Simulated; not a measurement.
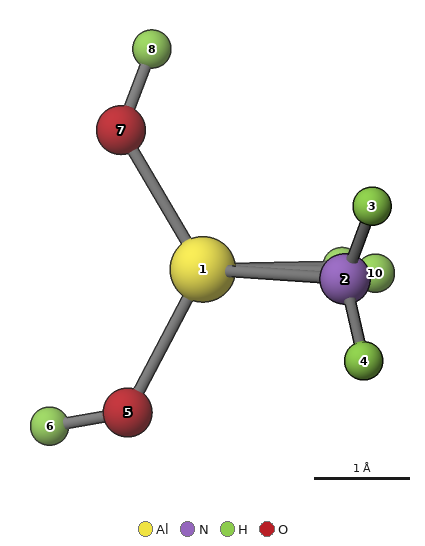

Figure 1. The structure as given in the input (ball-and-stick view, seen at a tilt; atoms are numbered from 1 in the order of the input). Sticks mark near contacts. Bond lengths as drawn: Al–H 1.83 to 1.85 Å, Al–N 1.90 Å, Al–O 1.71 Å, H–N 1.01 Å and H–O 0.94 Å.

# AlNH6O2: molecular dynamics (part 1 of 3)

AlNH6O2, computed with RHF/cc-pVDZ.

It belongs to a series of runs on one base structure; here: dynamics from the highest image of the converged band. Figures and captions count atoms from 1; the log counts them from 0 in places.

What the program printed:
```
Engine: dft, aarch64-unknown-linux-gnu
Functional definition: HF
  exchange = exact_x
  correlation = 0
950 factors; integrals over basis functions are off by at most 4.4e-4 eV
mean field evaluation 1: about -12230.2556 eV, gradient 5.4e1 eV
mean field evaluation 2: about -12230.3307 eV, gradient 5.4e1 eV
mean field evaluation 4: about -12235.8661 eV, gradient 2.8e0 eV
mean field evaluation 8: about -12235.9108 eV, gradient 2.3e-1 eV
mean field -12235.91104939 eV, -449.6614372668 hartree, gradient 1.9e-5 eV, S^2 0.000000; 0 other end points of the search recorded, 0 dependent functions left out
the calculation of the forces begins
reference -12235.91104939 eV, -449.6614372668 hartree; 21, 21 occupied and 69, 69 virtual orbitals, 950 factors
md step     0: t =     0.00 fs  T =   300.0 K  F+E_penalty+E_count = -12235.91104939 eV  E_kin = 0.310224 eV  conserved = -12235.60082539 eV  (34 SCF iters)
these checks for a lower state are left out or cut short: starts, cluster_reference, orbital_swaps, neighbouring_geometries, increment
950 factors; integrals over basis functions are off by at most 4.3e-4 eV
mean field evaluation 16: about -12235.9004 eV, gradient 8.1e-4 eV
mean field -12235.90045571 eV, -449.6610479561 hartree, gradient 6.2e-5 eV, S^2 0.000000; 0 other end points of the search recorded, 0 dependent functions left out
the calculation of the forces begins
reference -12235.90045571 eV, -449.6610479561 hartree; 21, 21 occupied and 69, 69 virtual orbitals, 950 factors
md step     1: t =     0.50 fs  T =   290.1 K  F+E_penalty+E_count = -12235.90045571 eV  E_kin = 0.300007 eV  conserved = -12235.60044873 eV  (33 SCF iters)
[... from here on the SCF iterations and repeated set-up lines of each step are left out, up to the last step ...]
md step     2: t =     1.00 fs  T =   265.0 K  F+E_penalty+E_count = -12235.87376987 eV  E_kin = 0.274073 eV  conserved = -12235.59969688 eV  (32 SCF iters)
md step     3: t =     1.50 fs  T =   235.6 K  F+E_penalty+E_count = -12235.84251377 eV  E_kin = 0.243588 eV  conserved = -12235.59892589 eV  (32 SCF iters)
md step     4: t =     2.00 fs  T =   213.0 K  F+E_penalty+E_count = -12235.81873073 eV  E_kin = 0.220310 eV  conserved = -12235.59842060 eV  (34 SCF iters)
md step     5: t =     2.50 fs  T =   205.1 K  F+E_penalty+E_count = -12235.81041991 eV  E_kin = 0.212098 eV  conserved = -12235.59832216 eV  (34 SCF iters)
md step     6: t =     3.00 fs  T =   213.3 K  F+E_penalty+E_count = -12235.81921520 eV  E_kin = 0.220599 eV  conserved = -12235.59861605 eV  (34 SCF iters)
md step     7: t =     3.50 fs  T =   233.5 K  F+E_penalty+E_count = -12235.84059968 eV  E_kin = 0.241448 eV  conserved = -12235.59915217 eV  (34 SCF iters)
md step     8: t =     4.00 fs  T =   257.9 K  F+E_penalty+E_count = -12235.86634193 eV  E_kin = 0.266651 eV  conserved = -12235.59969101 eV  (34 SCF iters)
md step     9: t =     4.50 fs  T =   278.9 K  F+E_penalty+E_count = -12235.88837323 eV  E_kin = 0.288395 eV  conserved = -12235.59997776 eV  (34 SCF iters)
md step    10: t =     5.00 fs  T =   293.0 K  F+E_penalty+E_count = -12235.90282512 eV  E_kin = 0.302969 eV  conserved = -12235.59985621 eV  (34 SCF iters)
md step    11: t =     5.50 fs  T =   302.7 K  F+E_penalty+E_count = -12235.91238910 eV  E_kin = 0.312996 eV  conserved = -12235.59939293 eV  (34 SCF iters)
md step    12: t =     6.00 fs  T =   315.5 K  F+E_penalty+E_count = -12235.92514876 eV  E_kin = 0.326240 eV  conserved = -12235.59890827 eV  (33 SCF iters)
md step    13: t =     6.50 fs  T =   339.3 K  F+E_penalty+E_count = -12235.94961234 eV  E_kin = 0.350825 eV  conserved = -12235.59878773 eV  (33 SCF iters)
md step    14: t =     7.00 fs  T =   376.9 K  F+E_penalty+E_count = -12235.98892432 eV  E_kin = 0.389795 eV  conserved = -12235.59912956 eV  (33 SCF iters)
md step    15: t =     7.50 fs  T =   425.2 K  F+E_penalty+E_count = -12236.03931991 eV  E_kin = 0.439715 eV  conserved = -12235.59960525 eV  (33 SCF iters)
md step    16: t =     8.00 fs  T =   478.4 K  F+E_penalty+E_count = -12236.09458550 eV  E_kin = 0.494751 eV  conserved = -12235.59983484 eV  (33 SCF iters)
md step    17: t =     8.50 fs  T =   533.2 K  F+E_penalty+E_count = -12236.15126618 eV  E_kin = 0.551410 eV  conserved = -12235.59985647 eV  (34 SCF iters)
md step    18: t =     9.00 fs  T =   588.4 K  F+E_penalty+E_count = -12236.20838180 eV  E_kin = 0.608422 eV  conserved = -12235.59995998 eV  (33 SCF iters)
md step    19: t =     9.50 fs  T =   641.8 K  F+E_penalty+E_count = -12236.26380492 eV  E_kin = 0.663643 eV  conserved = -12235.60016216 eV  (33 SCF iters)
md step    20: t =    10.00 fs  T =   690.4 K  F+E_penalty+E_count = -12236.31413146 eV  E_kin = 0.713922 eV  conserved = -12235.60020970 eV  (35 SCF iters)
md step    21: t =    10.50 fs  T =   733.2 K  F+E_penalty+E_count = -12236.35817313 eV  E_kin = 0.758181 eV  conserved = -12235.59999200 eV  (34 SCF iters)
md step    22: t =    11.00 fs  T =   772.6 K  F+E_penalty+E_count = -12236.39862839 eV  E_kin = 0.798968 eV  conserved = -12235.59966051 eV  (34 SCF iters)
md step    23: t =    11.50 fs  T =   812.9 K  F+E_penalty+E_count = -12236.44005679 eV  E_kin = 0.840637 eV  conserved = -12235.59942028 eV  (34 SCF iters)
md step    24: t =    12.00 fs  T =   857.3 K  F+E_penalty+E_count = -12236.48587307 eV  E_kin = 0.886506 eV  conserved = -12235.59936757 eV  (34 SCF iters)
md step    25: t =    12.50 fs  T =   906.4 K  F+E_penalty+E_count = -12236.53677448 eV  E_kin = 0.937269 eV  conserved = -12235.59950522 eV  (34 SCF iters)
md step    26: t =    13.00 fs  T =   958.1 K  F+E_penalty+E_count = -12236.59057104 eV  E_kin = 0.990748 eV  conserved = -12235.59982342 eV  (33 SCF iters)
md step    27: t =    13.50 fs  T =  1007.7 K  F+E_penalty+E_count = -12236.64237740 eV  E_kin = 1.042077 eV  conserved = -12235.60030010 eV  (32 SCF iters)
md step    28: t =    14.00 fs  T =  1048.7 K  F+E_penalty+E_count = -12236.68520817 eV  E_kin = 1.084421 eV  conserved = -12235.60078757 eV  (32 SCF iters)
md step    29: t =    14.50 fs  T =  1075.0 K  F+E_penalty+E_count = -12236.71251931 eV  E_kin = 1.111586 eV  conserved = -12235.60093330 eV  (32 SCF iters)
md step    30: t =    15.00 fs  T =  1086.1 K  F+E_penalty+E_count = -12236.72352407 eV  E_kin = 1.123151 eV  conserved = -12235.60037288 eV  (32 SCF iters)
md step    31: t =    15.50 fs  T =  1091.6 K  F+E_penalty+E_count = -12236.72807703 eV  E_kin = 1.128842 eV  conserved = -12235.59923535 eV  (35 SCF iters)
md step    32: t =    16.00 fs  T =  1107.6 K  F+E_penalty+E_count = -12236.74378484 eV  E_kin = 1.145326 eV  conserved = -12235.59845918 eV  (34 SCF iters)
md step    33: t =    16.50 fs  T =  1143.9 K  F+E_penalty+E_count = -12236.78187132 eV  E_kin = 1.182866 eV  conserved = -12235.59900552 eV  (34 SCF iters)
md step    34: t =    17.00 fs  T =  1192.7 K  F+E_penalty+E_count = -12236.83381606 eV  E_kin = 1.233311 eV  conserved = -12235.60050466 eV  (34 SCF iters)
md step    35: t =    17.50 fs  T =  1233.3 K  F+E_penalty+E_count = -12236.87689246 eV  E_kin = 1.275324 eV  conserved = -12235.60156847 eV  (34 SCF iters)
md step    36: t =    18.00 fs  T =  1250.1 K  F+E_penalty+E_count = -12236.89411708 eV  E_kin = 1.292688 eV  conserved = -12235.60142893 eV  (32 SCF iters)
md step    37: t =    18.50 fs  T =  1243.4 K  F+E_penalty+E_count = -12236.88621939 eV  E_kin = 1.285782 eV  conserved = -12235.60043714 eV  (34 SCF iters)
md step    38: t =    19.00 fs  T =  1226.3 K  F+E_penalty+E_count = -12236.86742476 eV  E_kin = 1.268085 eV  conserved = -12235.59933931 eV  (34 SCF iters)
md step    39: t =    19.50 fs  T =  1214.4 K  F+E_penalty+E_count = -12236.85442898 eV  E_kin = 1.255781 eV  conserved = -12235.59864794 eV  (34 SCF iters)
md step    40: t =    20.00 fs  T =  1218.1 K  F+E_penalty+E_count = -12236.85813536 eV  E_kin = 1.259608 eV  conserved = -12235.59852757 eV  (34 SCF iters)
md step    41: t =    20.50 fs  T =  1239.4 K  F+E_penalty+E_count = -12236.88055835 eV  E_kin = 1.281610 eV  conserved = -12235.59894848 eV  (37 SCF iters)
md step    42: t =    21.00 fs  T =  1271.9 K  F+E_penalty+E_count = -12236.91503142 eV  E_kin = 1.315221 eV  conserved = -12235.59980994 eV  (34 SCF iters)
md step    43: t =    21.50 fs  T =  1302.8 K  F+E_penalty+E_count = -12236.94804281 eV  E_kin = 1.347174 eV  conserved = -12235.60086833 eV  (34 SCF iters)
md step    44: t =    22.00 fs  T =  1317.2 K  F+E_penalty+E_count = -12236.96363649 eV  E_kin = 1.362071 eV  conserved = -12235.60156565 eV  (33 SCF iters)
md step    45: t =    22.50 fs  T =  1306.5 K  F+E_penalty+E_count = -12236.95227346 eV  E_kin = 1.351076 eV  conserved = -12235.60119753 eV  (33 SCF iters)
md step    46: t =    23.00 fs  T =  1277.5 K  F+E_penalty+E_count = -12236.92079280 eV  E_kin = 1.321074 eV  conserved = -12235.59971906 eV  (33 SCF iters)
md step    47: t =    23.50 fs  T =  1250.9 K  F+E_penalty+E_count = -12236.89186070 eV  E_kin = 1.293542 eV  conserved = -12235.59831900 eV  (34 SCF iters)
md step    48: t =    24.00 fs  T =  1245.6 K  F+E_penalty+E_count = -12236.88631908 eV  E_kin = 1.288010 eV  conserved = -12235.59830871 eV  (34 SCF iters)
md step    49: t =    24.50 fs  T =  1262.1 K  F+E_penalty+E_count = -12236.90460057 eV  E_kin = 1.305089 eV  conserved = -12235.59951185 eV  (34 SCF iters)
md step    50: t =    25.00 fs  T =  1284.4 K  F+E_penalty+E_count = -12236.92886699 eV  E_kin = 1.328162 eV  conserved = -12235.60070462 eV  (34 SCF iters)
md step    51: t =    25.50 fs  T =  1295.3 K  F+E_penalty+E_count = -12236.94051511 eV  E_kin = 1.339433 eV  conserved = -12235.60108222 eV  (33 SCF iters)
md step    52: t =    26.00 fs  T =  1288.2 K  F+E_penalty+E_count = -12236.93279300 eV  E_kin = 1.332137 eV  conserved = -12235.60065636 eV  (33 SCF iters)
md step    53: t =    26.50 fs  T =  1268.4 K  F+E_penalty+E_count = -12236.91144840 eV  E_kin = 1.311600 eV  conserved = -12235.59984853 eV  (34 SCF iters)
md step    54: t =    27.00 fs  T =  1246.9 K  F+E_penalty+E_count = -12236.88855483 eV  E_kin = 1.289444 eV  conserved = -12235.59911118 eV  (34 SCF iters)
md step    55: t =    27.50 fs  T =  1234.6 K  F+E_penalty+E_count = -12236.87542621 eV  E_kin = 1.276676 eV  conserved = -12235.59875036 eV  (33 SCF iters)
md step    56: t =    28.00 fs  T =  1236.6 K  F+E_penalty+E_count = -12236.87764353 eV  E_kin = 1.278758 eV  conserved = -12235.59888570 eV  (34 SCF iters)
md step    57: t =    28.50 fs  T =  1251.0 K  F+E_penalty+E_count = -12236.89309731 eV  E_kin = 1.293650 eV  conserved = -12235.59944724 eV  (34 SCF iters)
md step    58: t =    29.00 fs  T =  1269.8 K  F+E_penalty+E_count = -12236.91319972 eV  E_kin = 1.313047 eV  conserved = -12235.60015298 eV  (34 SCF iters)
md step    59: t =    29.50 fs  T =  1283.3 K  F+E_penalty+E_count = -12236.92752132 eV  E_kin = 1.327004 eV  conserved = -12235.60051745 eV  (33 SCF iters)
md step    60: t =    30.00 fs  T =  1287.1 K  F+E_penalty+E_count = -12236.93115444 eV  E_kin = 1.330979 eV  conserved = -12235.60017557 eV  (34 SCF iters)
md step    61: t =    30.50 fs  T =  1286.2 K  F+E_penalty+E_count = -12236.92951778 eV  E_kin = 1.330025 eV  conserved = -12235.59949282 eV  (34 SCF iters)
md step    62: t =    31.00 fs  T =  1289.2 K  F+E_penalty+E_count = -12236.93253094 eV  E_kin = 1.333135 eV  conserved = -12235.59939605 eV  (33 SCF iters)
md step    63: t =    31.50 fs  T =  1297.5 K  F+E_penalty+E_count = -12236.94177696 eV  E_kin = 1.341753 eV  conserved = -12235.60002369 eV  (33 SCF iters)
md step    64: t =    32.00 fs  T =  1303.8 K  F+E_penalty+E_count = -12236.94869535 eV  E_kin = 1.348253 eV  conserved = -12235.60044275 eV  (38 SCF iters)
md step    65: t =    32.50 fs  T =  1302.7 K  F+E_penalty+E_count = -12236.94720545 eV  E_kin = 1.347093 eV  conserved = -12235.60011223 eV  (34 SCF iters)
md step    66: t =    33.00 fs  T =  1297.8 K  F+E_penalty+E_count = -12236.94156756 eV  E_kin = 1.342066 eV  conserved = -12235.59950124 eV  (34 SCF iters)
md step    67: t =    33.50 fs  T =  1297.0 K  F+E_penalty+E_count = -12236.94040815 eV  E_kin = 1.341177 eV  conserved = -12235.59923146 eV  (34 SCF iters)
md step    68: t =    34.00 fs  T =  1303.9 K  F+E_penalty+E_count = -12236.94779335 eV  E_kin = 1.348388 eV  conserved = -12235.59940538 eV  (34 SCF iters)
md step    69: t =    34.50 fs  T =  1316.6 K  F+E_penalty+E_count = -12236.96120731 eV  E_kin = 1.361447 eV  conserved = -12235.59976052 eV  (34 SCF iters)
md step    70: t =    35.00 fs  T =  1329.7 K  F+E_penalty+E_count = -12236.97504375 eV  E_kin = 1.374969 eV  conserved = -12235.60007458 eV  (34 SCF iters)
md step    71: t =    35.50 fs  T =  1338.1 K  F+E_penalty+E_count = -12236.98401470 eV  E_kin = 1.383712 eV  conserved = -12235.60030265 eV  (34 SCF iters)
md step    72: t =    36.00 fs  T =  1338.2 K  F+E_penalty+E_count = -12236.98424927 eV  E_kin = 1.383811 eV  conserved = -12235.60043812 eV  (33 SCF iters)
md step    73: t =    36.50 fs  T =  1328.3 K  F+E_penalty+E_count = -12236.97385148 eV  E_kin = 1.373523 eV  conserved = -12235.60032816 eV  (33 SCF iters)
md step    74: t =    37.00 fs  T =  1310.9 K  F+E_penalty+E_count = -12236.95534303 eV  E_kin = 1.355617 eV  conserved = -12235.59972579 eV  (34 SCF iters)
md step    75: t =    37.50 fs  T =  1295.8 K  F+E_penalty+E_count = -12236.93871257 eV  E_kin = 1.339928 eV  conserved = -12235.59878493 eV  (34 SCF iters)
md step    76: t =    38.00 fs  T =  1295.5 K  F+E_penalty+E_count = -12236.93804883 eV  E_kin = 1.339626 eV  conserved = -12235.59842282 eV  (34 SCF iters)
md step    77: t =    38.50 fs  T =  1313.9 K  F+E_penalty+E_count = -12236.95804395 eV  E_kin = 1.358649 eV  conserved = -12235.59939449 eV  (34 SCF iters)
md step    78: t =    39.00 fs  T =  1337.4 K  F+E_penalty+E_count = -12236.98397048 eV  E_kin = 1.382969 eV  conserved = -12235.60100175 eV  (34 SCF iters)
md step    79: t =    39.50 fs  T =  1344.3 K  F+E_penalty+E_count = -12236.99190432 eV  E_kin = 1.390109 eV  conserved = -12235.60179556 eV  (34 SCF iters)
md step    80: t =    40.00 fs  T =  1323.4 K  F+E_penalty+E_count = -12236.96964359 eV  E_kin = 1.368452 eV  conserved = -12235.60119207 eV  (34 SCF iters)
md step    81: t =    40.50 fs  T =  1282.5 K  F+E_penalty+E_count = -12236.92593879 eV  E_kin = 1.326212 eV  conserved = -12235.59972697 eV  (34 SCF iters)
md step    82: t =    41.00 fs  T =  1242.3 K  F+E_penalty+E_count = -12236.88299606 eV  E_kin = 1.284631 eV  conserved = -12235.59836534 eV  (34 SCF iters)
md step    83: t =    41.50 fs  T =  1222.2 K  F+E_penalty+E_count = -12236.86174711 eV  E_kin = 1.263866 eV  conserved = -12235.59788116 eV  (26 SCF iters)
md step    84: t =    42.00 fs  T =  1229.4 K  F+E_penalty+E_count = -12236.86975477 eV  E_kin = 1.271259 eV  conserved = -12235.59849545 eV  (34 SCF iters)
md step    85: t =    42.50 fs  T =  1255.0 K  F+E_penalty+E_count = -12236.89763478 eV  E_kin = 1.297813 eV  conserved = -12235.59982204 eV  (34 SCF iters)
md step    86: t =    43.00 fs  T =  1280.1 K  F+E_penalty+E_count = -12236.92488399 eV  E_kin = 1.323742 eV  conserved = -12235.60114239 eV  (34 SCF iters)
md step    87: t =    43.50 fs  T =  1285.5 K  F+E_penalty+E_count = -12236.93108422 eV  E_kin = 1.329326 eV  conserved = -12235.60175779 eV  (37 SCF iters)
md step    88: t =    44.00 fs  T =  1262.8 K  F+E_penalty+E_count = -12236.90702442 eV  E_kin = 1.305803 eV  conserved = -12235.60122144 eV  (33 SCF iters)
md step    89: t =    44.50 fs  T =  1220.3 K  F+E_penalty+E_count = -12236.86154271 eV  E_kin = 1.261917 eV  conserved = -12235.59962527 eV  (33 SCF iters)
md step    90: t =    45.00 fs  T =  1181.1 K  F+E_penalty+E_count = -12236.81930376 eV  E_kin = 1.221345 eV  conserved = -12235.59795872 eV  (34 SCF iters)
md step    91: t =    45.50 fs  T =  1167.8 K  F+E_penalty+E_count = -12236.80522683 eV  E_kin = 1.207567 eV  conserved = -12235.59765988 eV  (35 SCF iters)
md step    92: t =    46.00 fs  T =  1184.3 K  F+E_penalty+E_count = -12236.82367775 eV  E_kin = 1.224654 eV  conserved = -12235.59902366 eV  (34 SCF iters)
md step    93: t =    46.50 fs  T =  1212.4 K  F+E_penalty+E_count = -12236.85446529 eV  E_kin = 1.253738 eV  conserved = -12235.60072697 eV  (35 SCF iters)
md step    94: t =    47.00 fs  T =  1228.3 K  F+E_penalty+E_count = -12236.87160687 eV  E_kin = 1.270143 eV  conserved = -12235.60146399 eV  (34 SCF iters)
md step    95: t =    47.50 fs  T =  1220.2 K  F+E_penalty+E_count = -12236.86287084 eV  E_kin = 1.261790 eV  conserved = -12235.60108120 eV  (35 SCF iters)
md step    96: t =    48.00 fs  T =  1192.6 K  F+E_penalty+E_count = -12236.83331866 eV  E_kin = 1.233195 eV  conserved = -12235.60012398 eV  (34 SCF iters)
md step    97: t =    48.50 fs  T =  1159.1 K  F+E_penalty+E_count = -12236.79770295 eV  E_kin = 1.198572 eV  conserved = -12235.59913053 eV  (35 SCF iters)
md step    98: t =    49.00 fs  T =  1134.8 K  F+E_penalty+E_count = -12236.77187705 eV  E_kin = 1.173428 eV  conserved = -12235.59844870 eV  (35 SCF iters)
md step    99: t =    49.50 fs  T =  1129.9 K  F+E_penalty+E_count = -12236.76672239 eV  E_kin = 1.168374 eV  conserved = -12235.59834816 eV  (35 SCF iters)
md step   100: t =    50.00 fs  T =  1145.6 K  F+E_penalty+E_count = -12236.78364522 eV  E_kin = 1.184630 eV  conserved = -12235.59901514 eV  (35 SCF iters)
md step   101: t =    50.50 fs  T =  1171.8 K  F+E_penalty+E_count = -12236.81206716 eV  E_kin = 1.211782 eV  conserved = -12235.60028478 eV  (34 SCF iters)
md step   102: t =    51.00 fs  T =  1190.7 K  F+E_penalty+E_count = -12236.83265967 eV  E_kin = 1.231243 eV  conserved = -12235.60141674 eV  (34 SCF iters)
md step   103: t =    51.50 fs  T =  1187.0 K  F+E_penalty+E_count = -12236.82892641 eV  E_kin = 1.227497 eV  conserved = -12235.60142962 eV  (34 SCF iters)
md step   104: t =    52.00 fs  T =  1161.7 K  F+E_penalty+E_count = -12236.80142579 eV  E_kin = 1.201338 eV  conserved = -12235.60008778 eV  (35 SCF iters)
md step   105: t =    52.50 fs  T =  1133.1 K  F+E_penalty+E_count = -12236.77025916 eV  E_kin = 1.171689 eV  conserved = -12235.59856988 eV  (34 SCF iters)
md step   106: t =    53.00 fs  T =  1121.0 K  F+E_penalty+E_count = -12236.75759853 eV  E_kin = 1.159219 eV  conserved = -12235.59837971 eV  (35 SCF iters)
md step   107: t =    53.50 fs  T =  1128.5 K  F+E_penalty+E_count = -12236.76642833 eV  E_kin = 1.166947 eV  conserved = -12235.59948181 eV  (34 SCF iters)
md step   108: t =    54.00 fs  T =  1141.2 K  F+E_penalty+E_count = -12236.78067974 eV  E_kin = 1.180113 eV  conserved = -12235.60056707 eV  (34 SCF iters)
md step   109: t =    54.50 fs  T =  1143.9 K  F+E_penalty+E_count = -12236.78364031 eV  E_kin = 1.182864 eV  conserved = -12235.60077652 eV  (38 SCF iters)
md step   110: t =    55.00 fs  T =  1132.4 K  F+E_penalty+E_count = -12236.77121700 eV  E_kin = 1.170981 eV  conserved = -12235.60023646 eV  (34 SCF iters)
md step   111: t =    55.50 fs  T =  1113.6 K  F+E_penalty+E_count = -12236.75100798 eV  E_kin = 1.151518 eV  conserved = -12235.59948963 eV  (34 SCF iters)
md step   112: t =    56.00 fs  T =  1098.0 K  F+E_penalty+E_count = -12236.73435996 eV  E_kin = 1.135371 eV  conserved = -12235.59898924 eV  (34 SCF iters)
```

The run behind this (10 atoms in its input) took 3.9 min of wall time on one thread of Arm Neoverse V2, with a peak memory of 0.15 GiB. Launch command: `dft run input.yaml --threads 1 --pin off --max-ram 2048MiB --backend cpu --events-out ev --progress --plain --runs-dir out`. The host was shared, and the program was a development build.
